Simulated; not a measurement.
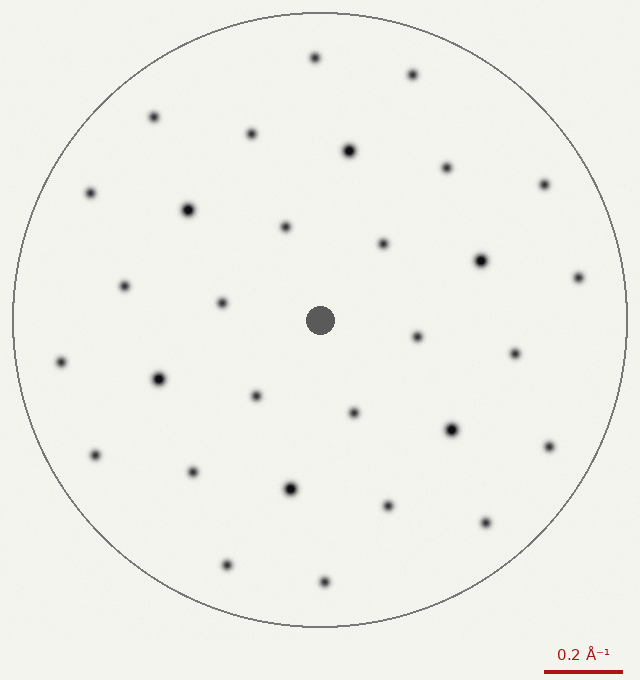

Simulated LEED pattern at 140 eV and normal incidence, from the upper face of a slab model. Spot positions follow from the surface net; brightness is a rough single-scattering estimate from the outer layers, good only for telling present from absent.

Q: Find the real-space surface cell from the pattern.

A: The spots form a hexagonal reciprocal net with shortest vectors 0.254 and 0.254 Å⁻¹ at 60.0°. The primitive real-space mesh has edges 4.54 and 4.54 Å at 60.0° (or its supplement) and area 17.9 Å².

The slab has composition NaCl (2 atoms a cell, 0.0 Å thick). Structure: the end point of a relaxation with the program, DFT PBE, scalar-relativistic, plane waves, PAW; the starting structure was generated, so it need not be a known form of this composition.

```
Na Cl
1.0
     4.54201    0.00000    0.00000
    -2.27100    3.93350    0.00000
     0.00000    0.00000   25.45122
Na Cl
1 1
Direct
  0.00000 0.00000 0.29468
  0.66667 0.33333 0.29468
```

Run time: the PBE cell relaxation behind this (2 atoms in its input) needed 10 s of wall time on one thread of Arm Neoverse V2, with a peak memory of 0.47 GiB. The host was shared, so the time is rough. The program was a development build.
